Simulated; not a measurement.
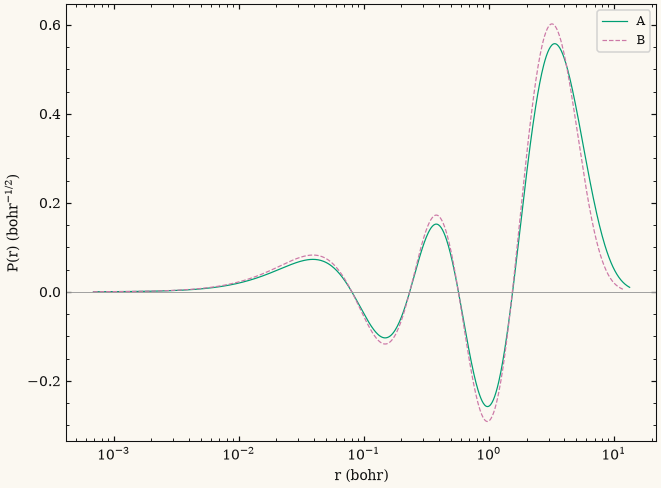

Two charge states of tantalum were computed: Ta in [Xe] 4f14 5d1 6s2 6p2; Ta⁺ in [Xe] 4f14 5d1 6s2 6p1. Theory: scalar-relativistic Kohn-Sham, LDA (Slater exchange, Perdew-Wang correlation), spin-unpolarised, spherical densities, finite nucleus (computed with the in-house radial solver).

The plot shows P(r) = r R(r) of the 6p orbital in both runs (large components where relativistic).

Assign A and B.

Answer. A is Ta in [Xe] 4f14 5d1 6s2 6p2 (⟨r⟩ = 4.04 bohr, eigenvalue −3.30 eV); B is Ta⁺ in [Xe] 4f14 5d1 6s2 6p1 (⟨r⟩ = 3.65 bohr, eigenvalue −8.56 eV). Fewer electrons screen less, so the orbital shrinks.

Time and hardware: two timed runs behind this took 0.12 s of wall time each, on one thread (processor not recorded).
